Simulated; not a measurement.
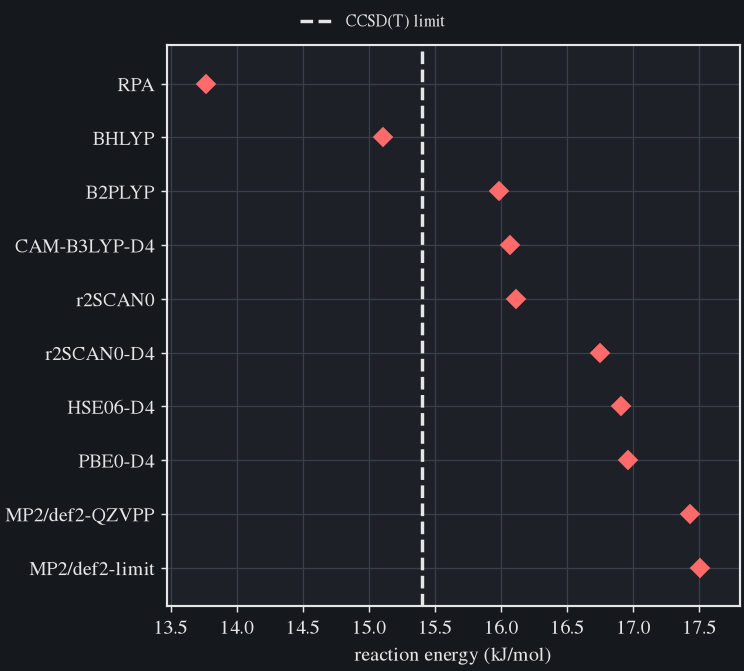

Electronic reaction energy of HfH₄S₄ ([SH][Hf]([SH])([SH])[SH]) + LiCl ([Li][Cl]) → HfH₃S₃Cl ([SH][Hf]([SH])([SH])[Cl]) + LiHS ([Li][SH]) (SMILES in brackets) at several levels (functionals in def2-TZVPP unless a basis is named), isolated molecules at PBE0-D4 triple-zeta geometries, minima by their frequencies, no zero-point or thermal terms. The line is frozen-core CCSD(T) at the basis limit (MP2 extrapolated from triple and quadruple zeta, plus CCSD(T) less MP2 in a smaller set). RPA and B2PLYP hold a correlation term that converges slowly with the basis, so part of the distance to the limit is basis error. No dispersion term is added to BHLYP, B2PLYP and r2SCAN0. The distance of MP2/def2-QZVPP to the limit includes basis error. Core potentials past Kr.

Which level comes closest to the line (CCSD(T) limit), and which misses most?

Answer. Closest BHLYP (15.1 kJ/mol), against 15.4 kJ/mol; farthest MP2/def2-limit (17.5 kJ/mol).

Give the values.

Answer.
```
         level  kJ/mol  less CCSD(T) limit
           RPA    13.8                −1.6
         BHLYP    15.1                −0.3
        B2PLYP    16.0                 0.6
  CAM-B3LYP-D4    16.1                 0.7
       r2SCAN0    16.1                 0.7
    r2SCAN0-D4    16.7                 1.3
      HSE06-D4    16.9                 1.5
       PBE0-D4    17.0                 1.6
MP2/def2-QZVPP    17.4                 2.0
MP2/def2-limit    17.5                 2.1
 CCSD(T) limit    15.4                 0.0
```

Note: outer-core shells are correlated without core-valence functions, which makes the correlated values less sure; spin-orbit coupling is left out, and with Hf it can shift these values.
